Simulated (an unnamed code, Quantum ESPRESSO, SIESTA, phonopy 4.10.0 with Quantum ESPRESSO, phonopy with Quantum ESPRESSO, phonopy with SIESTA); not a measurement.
## Rb2Pt (P6/mmm): zone-centre modes from displaced atoms

Aim: the zone-centre modes of Rb2Pt (P6/mmm) from the forces on displaced atoms, in more than one program.

Program: Quantum ESPRESSO 7.5. Level of theory: DFT PBE, scalar-relativistic, plane waves, SSSP efficiency pseudopotentials (first level). Results are calculated unless marked as measured.

The structure was built from a prototype and need not be the compound's stable phase.

### 1. The structure

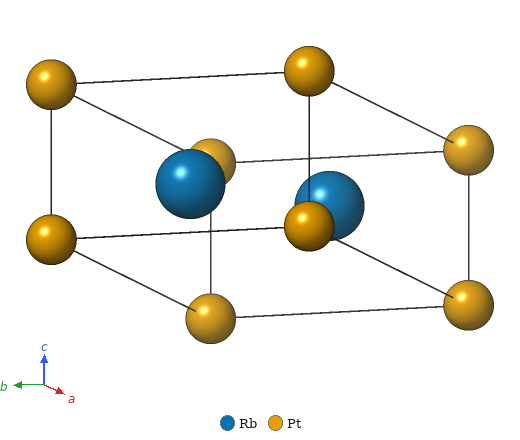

Start, viewed from a free direction; rubidium blue, platinum orange. Some periodic images of atoms are drawn too.

### 2. A first look

A cheap run with smearing and empty bands tells whether the crystal has a gap, which sets the smearing width and the k meshes later on.

This step: DFT PBE, scalar-relativistic, plane waves, PAW; PAW set soft_1 (unnamed code).

File input.yaml:

```yaml
crystal:
  lattice:
    - [5.87903, 0.0, 0.0]
    - [-2.93951, 5.09139, 0.0]
    - [0.0, 0.0, 3.7931]
  atoms:
    - { symbol: Rb, position: [0.3333333333, 0.6666666667, 0.5] }
    - { symbol: Rb, position: [0.6666666667, 0.3333333333, 0.5] }
    - { symbol: Pt, position: [0.0, 0.0, 0.0] }
kpoints:
  mp_grid: { grid: [6, 6, 6] }
hamiltonian:
  xc: pbe
  pseudopotentials: { kind: paw, paw: { folder: soft_1 } }
scf:
  occupations: { method: gaussian, width: 0.1 }
output:
  forces: true
  stress: true
  eigenvalues: true
```

Launch:

```sh
$ dft run input.yaml --threads 4 --pin off --max-ram 9216MiB --backend cpu --events-out ev --progress --plain --runs-dir out
```

Numbers of over 12 decimals in the logs are rounded to 6 here.

What it wrote:

```text
Engine: dft, aarch64-unknown-linux-gnu
Pseudopotentials: kind: paw
Pseudopotential: Rb, paw, valence charge 9, recommended cutoff 420 eV (normal), soft_1/Rb.paw
Pseudopotential: Pt, paw, valence charge 18, recommended cutoff 420 eV (normal), soft_1/Pt.paw
Functional definition: PBE
  parameter kappa = 0.804
  parameter beta = 0.066725
  exchange = pbe_x(kappa = kappa, mu = beta*pi^2/3)
  correlation = pbe_c(beta = beta)
Crystal: 3 atoms, lattice volume = 113.537 Å³
Basis set: ecut = 420 eV, 2221 PW (Γ), exchange–correlation on 80×80×54 points (8 copies of the dense FFT grid, shifted against one another)
Bands: 22, of which v1, the nominal top of the filled ones, is band 18 counted from 1 (17 counted from 0)
Symmetry: 24 space group operations
Space group: P6/mmm (ITA 191), of the structure as read, at distance tolerance 4.8e-5 Å
k-points: 28 of 216
Non-local potential: Rb, projectors of the file, l = 0: 3, l = 1: 2, l = 2: 2
[...]
E_ewald      = -2840.269228
  E_smearing   = -0.010141  (= −TS)
  E_closure    = -0.000000  (closes the sum)
  Σ components = -19058.494051   (vs F -19058.494051, Δ=0.00e0)
--- Forces (eV/Å), atoms counted from 1 ---
  atom   1  Rb    -0.00000000     0.00000000     0.00000000
  atom   2  Rb     0.00000000    -0.00000000     0.00000000
  atom   3  Pt    -0.00000000     0.00000000     0.00000000
  max |Σ_I F_I| component: 9.25e-18 eV/Å
--- Stress (GPa, compression-positive) ---
       -1.953366      -0.000000       0.000000
       -0.000000      -1.953366      -0.000000
        0.000000      -0.000000      -1.329812
  P = ⅓ Tr σ = -1.7455 GPa (-17.455 kbar)
--- Band table (eV; the first three rows and the last of 28) ---
  k-point 0: bands = [... 14 lower, 5.7273, 5.7273, 6.0871, 6.0871, 8.7240, 8.7240, 9.3361, 10.2423]
  k-point 1: bands = [... 14 lower, 5.6948, 5.6948, 5.9172, 5.9172, 9.0296, 9.0296, 9.8500, 10.8858]
  k-point 2: bands = [... 14 lower, 5.6176, 5.6413, 5.6413, 6.0249, 9.0866, 9.6291, 9.6291, 10.0749]
  k-point 27: bands = [... 14 lower, 5.5396, 5.8244, 5.8244, 7.0123, 8.2395, 8.3909, 8.3909, 10.8380]
[key lines of the parts left out:]
SCF converged after 10 iterations
Free energy (F): -19058.494051 eV
Fermi energy:    7.028753 eV
```

The job ended after 1.3 s (4 threads of Arm Neoverse V1, shared host; peak memory 0.4 GiB; 4.7 s of CPU time).

Worked out from the results:

* pressure: -1.746 GPa
* volume per atom: 37.85 Å³
* gap on the k-mesh: 0 eV

No gap opens on this mesh, so smearing is kept; the start stands at -1.7 GPa.

### 3. The level's own cell, Quantum ESPRESSO PBE

A level has its own equilibrium cell, which is sought here; levels that aren't relaxed below take the first one's cell. Plane waves with SSSP efficiency potentials: the basis doesn't move with the atoms and converges with the cutoff.

This step: DFT PBE, scalar-relativistic, plane waves, SSSP efficiency pseudopotentials (Quantum ESPRESSO 7.5).

File relax.py:

```python
import os
import numpy as np
from ase.io import read, write
from ase.calculators.espresso import Espresso, EspressoProfile
from ase.constraints import FixSymmetry
from ase.optimize import BFGS
from ase.filters import FrechetCellFilter

def calculator(label):
    return Espresso(profile=EspressoProfile(command='mpirun -n 4 pw.x -nk 4', pseudo_dir=os.path.abspath('pseudo')), directory=label,
                    pseudopotentials={'Rb': 'Rb.upf', 'Pt': 'Pt.upf'}, kpts=(9, 9, 12),
                    input_data=dict(ecutwfc=61.0, ecutrho=488.0, occupations='smearing', smearing='fd', degauss=0.00735, conv_thr=1e-10,
                                    mixing_beta=0.7, electron_maxstep=200, tprnfor=True, tstress=True, disk_io='none'))

atoms = read('POSCAR')
atoms.set_constraint(FixSymmetry(atoms, symprec=1e-3))
atoms.calc = calculator('relax')
opt = BFGS(FrechetCellFilter(atoms), trajectory='relax.traj')
if not opt.run(fmax=0.002, steps=80):
    raise RuntimeError('relaxation not converged')
print('cell', atoms.cell.cellpar().round(4), 'volume per atom', round(atoms.get_volume() / len(atoms), 4))
```

File POSCAR:

```
Rb Pt
 1.0000000000000000
     5.8790300000000002    0.0000000000000000    0.0000000000000000
    -2.9395099999999998    5.0913899999999996    0.0000000000000000
     0.0000000000000000    0.0000000000000000    3.7930999999999999
 Rb  Pt 
   2   1
Direct
  0.3333333333000000  0.6666666667000001  0.5000000000000000
  0.6666666667000000  0.3333333333000000  0.5000000000000000
  0.0000000000000000  0.0000000000000000  0.0000000000000000
```

Launch:

```sh
$ python relax.py
```

What it wrote:

```text
[banners, grids, parts of the stress and lines that vanish by symmetry left out]
[clock times left out]
Step          Energy          fmax
BFGS:    0    -4197.032284        0.515316
BFGS:    1    -4197.040407        0.494684
BFGS:    2    -4197.116671        0.159957
BFGS:    3    -4197.123395        0.063568
[...]
BFGS:   10    -4197.124871        0.002796
BFGS:   11    -4197.124915        0.000090
cell [  5.6093   5.6093   3.6085  90.      90.     120.    ] volume per atom 32.7759
```

Step by step:

| step | energy less that of the first step (eV) | volume (Å³) |
| --- | --- | --- |
| 1 | 0.0000 | 113.54 |
| 2 | -0.0081 | 112.84 |
| 3 | -0.0844 | 96.88 |
| 4 | -0.0911 | 100.24 |
| 5 | -0.0911 | 99.70 |
| 6 | -0.0911 | 99.60 |
| 7 | -0.0913 | 99.06 |
| 8 | -0.0915 | 98.49 |
| 9 | -0.0920 | 97.91 |
| 10 | -0.0924 | 97.94 |
| 11 | -0.0926 | 98.24 |
| 12 | -0.0926 | 98.33 |

```
conventional cell, symmetrised  before  after   change
                         a (Å)   5.879  5.609   -4.6 %
                         b (Å)   5.879  5.609   -4.6 %
                         c (Å)   3.793  3.608   -4.9 %
              volume (Å³/atom)   37.85  32.78  -13.4 %
```

The relaxed structure:

```
Rb Pt
1.0
     5.60935    0.00000    0.00000
    -2.80467    4.85784    0.00000
     0.00000    0.00000    3.60845
Rb Pt
2 1
Direct
  0.33333 0.66667 0.50000
  0.66667 0.33333 0.50000
  0.00000 0.00000 0.00000
```

Worked out from the results:

```yaml
volume_per_atom: 32.78 Å³
```

The cutoff is raised for this step, since the stress converges more slowly than the forces and a low one would shrink the cell.

### 4. Displaced cells, Quantum ESPRESSO PBE (own cell)

At the zone centre all cells move alike, so single atoms of the unit cell are moved, by 0.02 Å along the few directions that symmetry leaves unlike.

File forces.py:

```python
import os
import numpy as np
from ase.io import read, write
from ase.calculators.espresso import Espresso, EspressoProfile
from glob import glob

def calculator(label):
    return Espresso(profile=EspressoProfile(command='mpirun -n 4 pw.x -nk 4', pseudo_dir=os.path.abspath('pseudo')), directory=label,
                    pseudopotentials={'Rb': 'Rb.upf', 'Pt': 'Pt.upf'}, kpts=(9, 9, 12),
                    input_data=dict(ecutwfc=45.0, ecutrho=360.0, occupations='smearing', smearing='fd', degauss=0.00735, conv_thr=1e-10,
                                    mixing_beta=0.7, electron_maxstep=200, tprnfor=True, tstress=False, disk_io='none'))

forces = []
for name in sorted(glob('POSCAR-*')):
    atoms = read(name, format='vasp')
    atoms.calc = calculator(name.replace('POSCAR', 'disp'))
    forces.append(atoms.get_forces())
    print(name, 'energy', round(atoms.get_potential_energy(), 6), 'eV  largest force', round(float(abs(forces[-1]).max()), 5), 'eV/A', flush=True)
np.save('forces.npy', np.array(forces))
```

File POSCAR:

```
Rb Pt
 1.0000000000000000
     5.6093463032191648    0.0000000000000000    0.0000000000000000
    -2.8046731266095812    4.8578364116458808    0.0000000000000000
     0.0000000000000000    0.0000000000000000    3.6084539000000002
 Rb  Pt 
   2   1
Direct
  0.3333333333333334  0.6666666666666666  0.5000000000000000
  0.6666666666666667  0.3333333333333333  0.5000000000000000
  0.0000000000000000  0.0000000000000000  0.0000000000000000
```

File displace.py:

```python
import phonopy
from phonopy.interface.calculator import read_crystal_structure, write_supercells_with_displacements

cell, info = read_crystal_structure('POSCAR', interface_mode='vasp')
ph = phonopy.Phonopy(cell, supercell_matrix=[1, 1, 1], primitive_matrix='P')
ph.generate_displacements(distance=0.02)
write_supercells_with_displacements('vasp', ph.supercell, ph.supercells_with_displacements)
ph.save('phonopy_disp.yaml')
print(len(ph.supercells_with_displacements), 'displaced supercells of', len(ph.supercell), 'atoms')
```

Launch:

```sh
$ python displace.py
$ python forces.py
```

What it wrote:

```text
POSCAR-001 energy -4197.113772 eV  largest force 0.04209 eV/A
POSCAR-002 energy -4197.113989 eV  largest force 0.01105 eV/A
```

The largest force components lie between 0.011 and 0.042 eV/Å. The forces are taken at 45 Ry, well under the cutoff of the relaxation, so they carry a larger basis error.

### 5. Force constants by phonopy, Quantum ESPRESSO PBE (own cell)

Forces over shifts give the constants, symmetry fills in the rest, and the drift of the forces is removed so that the acoustic modes vanish at Γ.

File phonons.py:

```python
import numpy as np
import phonopy

ph = phonopy.load('phonopy_disp.yaml', produce_fc=False, is_nac=False)
f = np.load('forces.npy')
ph.forces = f - f.mean(axis=1, keepdims=True)
ph.produce_force_constants()
ph.symmetrize_force_constants()
ph.run_qpoints([[0, 0, 0]])
print('THz', np.round(ph.qpoints.frequencies[0], 3))
ph.set_irreps([0, 0, 0], degeneracy_tolerance=0.05)
ph.show_irreps()
```

Launch:

```sh
$ python phonons.py
```

What it wrote:

```text
THz [-1.232 -0.    -0.     0.     1.327  1.327  1.336  3.657  3.657]

-------------------------------
  Irreducible representations
-------------------------------
q-point: [0. 0. 0.]
Point group: 6/mmm
Point group at q-point: 6/mmm

Original rotation matrices:

     1         2         3         4         5         6
 --------  --------  --------  --------  --------  --------
  1  0  0  -1  0  0   1 -1  0  -1  1  0   0 -1  0   0  1  0
  0  1  0   0 -1  0   1  0  0  -1  0  0   1 -1  0  -1  1  0
  0  0  1   0  0 -1   0  0  1   0  0 -1   0  0  1   0  0 -1

     7         8         9        10        11        12
 --------  --------  --------  --------  --------  --------
 -1  0  0   1  0  0  -1  1  0   1 -1  0   0  1  0   0 -1  0
  0 -1  0   0  1  0  -1  0  0   1  0  0  -1  1  0   1 -1  0
  0  0  1   0  0 -1   0  0  1   0  0 -1   0  0  1   0  0 -1

    13        14        15        16        17        18
 --------  --------  --------  --------  --------  --------
  0 -1  0   0  1  0  -1  0  0   1  0  0  -1  1  0   1 -1  0
 -1  0  0   1  0  0  -1  1  0   1 -1  0   0  1  0   0 -1  0
  0  0 -1   0  0  1   0  0 -1   0  0  1   0  0 -1   0  0  1

    19        20        21        22        23        24
 --------  --------  --------  --------  --------  --------
  0  1  0   0 -1  0   1  0  0  -1  0  0   1 -1  0  -1  1  0
  1  0  0  -1  0  0   1 -1  0  -1  1  0   0 -1  0   0  1  0
  0  0 -1   0  0  1   0  0 -1   0  0  1   0  0 -1   0  0  1

Transformation matrix:

 1.000  0.000  0.000
 0.000  1.000  0.000
 0.000  0.000  1.000

Rotation matrices after transformation matrix:

     E         i        C6        S3        C3        S6
 --------  --------  --------  --------  --------  --------
  1  0  0  -1  0  0   1 -1  0  -1  1  0   0 -1  0   0  1  0
  0  1  0   0 -1  0   1  0  0  -1  0  0   1 -1  0  -1  1  0
  0  0  1   0  0 -1   0  0  1   0  0 -1   0  0  1   0  0 -1

    C2        sgh       C3        S6        C6        S3
 --------  --------  --------  --------  --------  --------
 -1  0  0   1  0  0  -1  1  0   1 -1  0   0  1  0   0 -1  0
  0 -1  0   0  1  0  -1  0  0   1  0  0  -1  1  0   1 -1  0
  0  0  1   0  0 -1   0  0  1   0  0 -1   0  0  1   0  0 -1

   C2''       sgv       C2'       sgd      C2''       sgv
 --------  --------  --------  --------  --------  --------
  0 -1  0   0  1  0  -1  0  0   1  0  0  -1  1  0   1 -1  0
 -1  0  0   1  0  0  -1  1  0   1 -1  0   0  1  0   0 -1  0
  0  0 -1   0  0  1   0  0 -1   0  0  1   0  0 -1   0  0  1

    C2'       sgd      C2''       sgv       C2'       sgd
 --------  --------  --------  --------  --------  --------
  0  1  0   0 -1  0   1  0  0  -1  0  0   1 -1  0  -1  1  0
  1  0  0  -1  0  0   1 -1  0  -1  1  0   0 -1  0   0  1  0
  0  0 -1   0  0  1   0  0 -1   0  0  1   0  0 -1   0  0  1

Character table:

  1 (  -1.232): B1g
    ( 1,   0.0) ( 1,   0.0) ( 1, 180.0) ( 1, 180.0) ( 1,   0.0) ( 1,   0.0)
    ( 1, 180.0) ( 1, 180.0) ( 1,   0.0) ( 1,   0.0) ( 1, 180.0) ( 1, 180.0)
    ( 1, 180.0) ( 1, 180.0) ( 1,   0.0) ( 1,   0.0) ( 1, 180.0) ( 1, 180.0)
    ( 1,   0.0) ( 1,   0.0) ( 1, 180.0) ( 1, 180.0) ( 1,   0.0) ( 1,   0.0)

  2 (  -0.000): Not found. Try adjusting tolerance value in IRREPS.
    ( 3,   0.0) ( 3, 180.0) ( 2,   0.0) ( 2, 180.0) ( 0,   0.0) ( 0,   0.0)
    ( 1, 180.0) ( 1,   0.0) ( 0,   0.0) ( 0,   0.0) ( 2,   0.0) ( 2, 180.0)
    ( 1, 180.0) ( 1,   0.0) ( 1, 180.0) ( 1,   0.0) ( 1, 180.0) ( 1,   0.0)
    ( 1, 180.0) ( 1,   0.0) ( 1, 180.0) ( 1,   0.0) ( 1, 180.0) ( 1,   0.0)

  5 (   1.327): Not found. Try adjusting tolerance value in IRREPS.
    ( 3,   0.0) ( 3, 180.0) ( 2,   0.0) ( 2, 180.0) ( 0,   0.0) ( 0,   0.0)
    ( 1, 180.0) ( 1,   0.0) ( 0,   0.0) ( 0,   0.0) ( 2,   0.0) ( 2, 180.0)
    ( 1, 180.0) ( 1,   0.0) ( 1, 180.0) ( 1,   0.0) ( 1, 180.0) ( 1,   0.0)
    ( 1, 180.0) ( 1,   0.0) ( 1, 180.0) ( 1,   0.0) ( 1, 180.0) ( 1,   0.0)

  8 (   3.657): E2g
    ( 2,   0.0) ( 2,   0.0) ( 1, 180.0) ( 1, 180.0) ( 1, 180.0) ( 1, 180.0)
    ( 2,   0.0) ( 2,   0.0) ( 1, 180.0) ( 1, 180.0) ( 1, 180.0) ( 1, 180.0)
    ( 0,   0.0) ( 0,   0.0) ( 0,   0.0) ( 0,   0.0) ( 0,   0.0) ( 0,   0.0)
    ( 0,   0.0) ( 0,   0.0) ( 0,   0.0) ( 0,   0.0) ( 0,   0.0) ( 0,   0.0)
```

Worked out from the results:

```yaml
highest_optical_zone_centre_mode_no_lo_to_term: 122.0 cm⁻¹
lowest_optical_zone_centre_mode: -41.08 cm⁻¹
```

No LO-TO term; unit eigenvectors of the mass-weighted matrix. Modes at Γ, with each element's share of the kinetic energy (negative means imaginary):

```
mode  frequency (cm⁻¹)  Rb %  Pt %
   1             -41.1   100     0
   2               0.0    47    53
   3               0.0    47    53
   4               0.0    47    53
   5              44.3    53    47
   6              44.3    53    47
   7              44.6    53    47
   8             122.0   100     0
   9             122.0   100     0
```

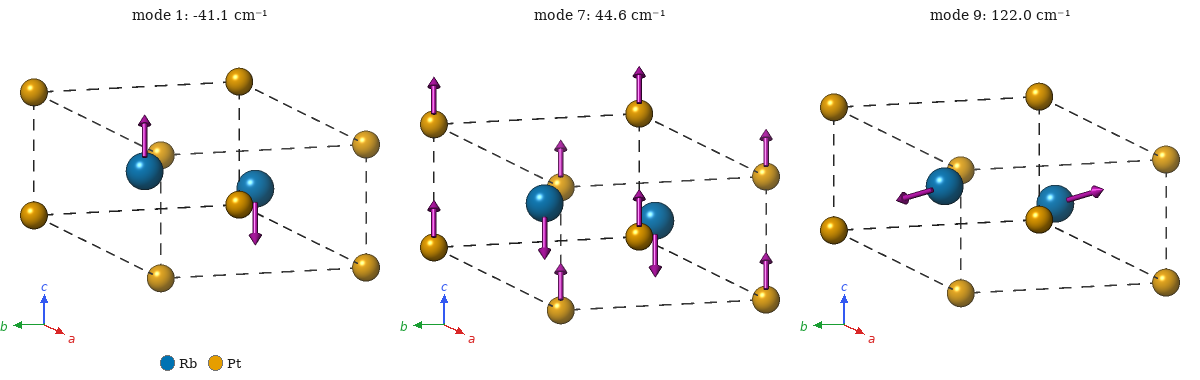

Displacement patterns of modes 1, 7 and 9 at Γ; arrows are exaggerated. Some periodic images of atoms are drawn too.

The lowest optical mode at Γ is imaginary, 41i cm⁻¹.

### 6. Displaced cells, SIESTA PBE DZP

Strictly confined atomic orbitals (DZP) keep the basis small; forces then carry an error of the basis and a ripple from the real-space grid.

This step: DFT PBE, numerical atomic orbitals (DZP), PseudoDojo norm-conserving pseudopotentials converted to PSML (SIESTA 5.4.2).

File forces.py:

```python
import os
import numpy as np
from ase.io import read, write
from ase.units import Rydberg
from ase.calculators.siesta import Siesta
from ase.calculators.siesta.parameters import Species
from glob import glob

def calculator(label):
    return Siesta(label='siesta', directory=label, command='mpirun -n 4 siesta < PREFIX.fdf > PREFIX.out', xc='PBE', basis_set='DZP',
                  energy_shift=0.005 * Rydberg, mesh_cutoff=800 * Rydberg, spin='non-polarized', pseudo_path=os.path.abspath('pseudo'), symlink_pseudos=True,
                  species=[Species(symbol=e, basis_set='DZP', pseudopotential=e + '.psml') for e in ['Rb', 'Pt']],
                  fdf_arguments={'kgrid.MonkhorstPack': ['9 0 0 0.0', '0 9 0 0.0', '0 0 12 0.0'], 'SCF.DM.Tolerance': 1e-6, 'MaxSCFIterations': 200, 'SCF.MustConverge': True,
                                 'ElectronicTemperature': '0.1 eV', 'SCF.Mixer.Weight': 0.2, 'SCF.Mixer.History': 8, 'Diag.ParallelOverK': True,
                                 'Grid.CellSampling': ['0.5 0.5 0.0', '0.5 0.0 0.5', '0.0 0.5 0.5']})

forces = []
for name in sorted(glob('POSCAR-*')):
    atoms = read(name, format='vasp')
    atoms.calc = calculator(name.replace('POSCAR', 'disp'))
    forces.append(atoms.get_forces())
    print(name, 'energy', round(atoms.get_potential_energy(), 6), 'eV  largest force', round(float(abs(forces[-1]).max()), 5), 'eV/A', flush=True)
np.save('forces.npy', np.array(forces))
```

POSCAR is that of step 4.

displace.py is that of step 4.

Launch:

```sh
$ python displace.py
$ python forces.py
```

What it wrote:

```text
POSCAR-001 energy -5023.569627 eV  largest force 0.05935 eV/A
POSCAR-002 energy -5023.569825 eV  largest force 0.02821 eV/A
```

Numbers from this step:

```
net force left over, by displaced cell : 4.00e-5, 2.50e-4 eV/Å
```

The largest force components lie between 0.028 and 0.059 eV/Å.

(Part 1 of 2 ends here.)

[Host names and launcher messages were left out of these logs when they were recorded.]

[Logs are printed without paths, hosts, clocks, repeated set-up lines and the standing remarks that a program may print on its own settings, such as how far it seeks lower states.]

[Hosts, paths, dates, database ids (printed as entryN), source tags and the programs' standing remarks are cut or masked in the printed files.]
